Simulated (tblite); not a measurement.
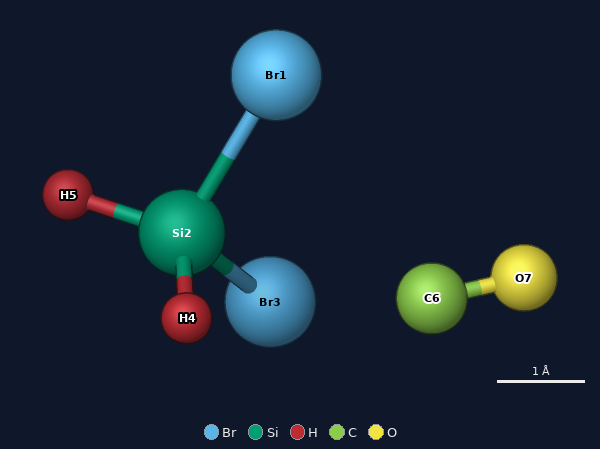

The structure as given in the input (ball-and-stick view, seen at a tilt; atoms are numbered from 1 in the order of the input). Bond lengths as drawn: Br–Si 2.22 Å, C–O 1.13 Å and H–Si 1.44 to 1.45 Å.

## Frequency calculation of CH2Br2OSi

System: CH2Br2OSi.
Method: GFN2-xTB harmonic vibrations, gas phase (tblite 0.8.0).

### Input
```
{"job": {"kind": "ir", "xc": "GFN2-xTB", "basis": "xTB"}, "charge": 0, "multiplicity": 1}
Br    -1.632436     1.175826    -0.209716
Si    -0.092038    -0.415746    -0.136614
Br     1.856700     0.494497    -0.670596
H     -0.017252    -0.941465     1.203889
H     -0.414791    -1.353138    -1.195183
C      0.604135     1.754763     1.915070
O      0.825968     2.857220     1.980274
```

The first line tells a small driver script what to run in tblite; the rest is the geometry in Å.

Machine: 1 CPU thread, shared host.

Command:
```bash
OMP_NUM_THREADS=1 python <driver script> task.json out
```

### Output
```
mode    cm-1     km/mol
  1      37.0      0.91
  2      53.7      6.26
  3      87.9     16.96
  4     103.4     21.49
  5     141.7      0.32
  6     162.7      1.31
  7     387.7     32.14
  8     446.5      0.22
  9     503.1     78.23
 10     585.6     19.49
 11     716.0    796.52
 12     762.1    230.48
 13    2207.4     83.69
 14    2370.2    177.00
 15    2445.6    158.75
ZPE 65.858  H(298)-E 90.556  G(298)-E -27.427 kJ/mol  S 395.72 J/(mol K)
```

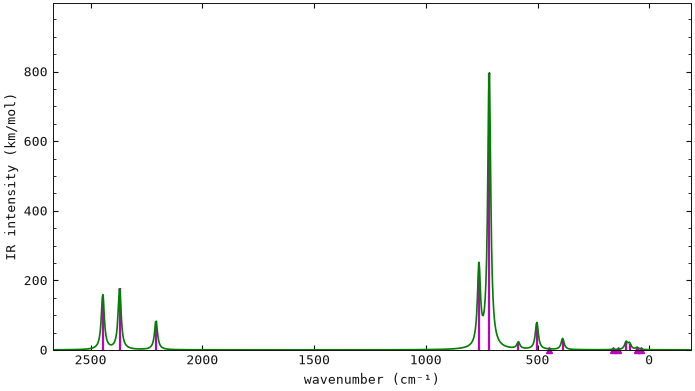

Harmonic infrared spectrum, unscaled: sticks (degenerate modes added up, dark ones marked on the axis) with a Lorentzian envelope of 16 cm⁻¹ full width, scaled to the tallest stick. 15 modes from 37 to 2446 cm⁻¹, none imaginary. The strongest line is at 716 cm⁻¹ (797 km/mol). All modes, in cm⁻¹ (km/mol): 37 (0.9), 54 (6.3), 88 (17.0), 103 (21), 142 (0.3), 163 (1.3), 388 (32), 446 (0.2), 503 (78), 586 (19.5), 716 (797), 762 (230), 2207 (84), 2370 (177), 2446 (159).

### Summary

| quantity | value |
| --- | --- |
| outcome | converged |
| total energy | −466.3215 eV |
| zero-point energy | 15.7400 kcal/mol |
| peak memory | 0.36 GiB |

Run time: the GFN2-xTB harmonic vibrations run behind this (7 atoms in its input) took 0.18 s on one thread of Arm Neoverse V2. The machine was shared with other jobs.
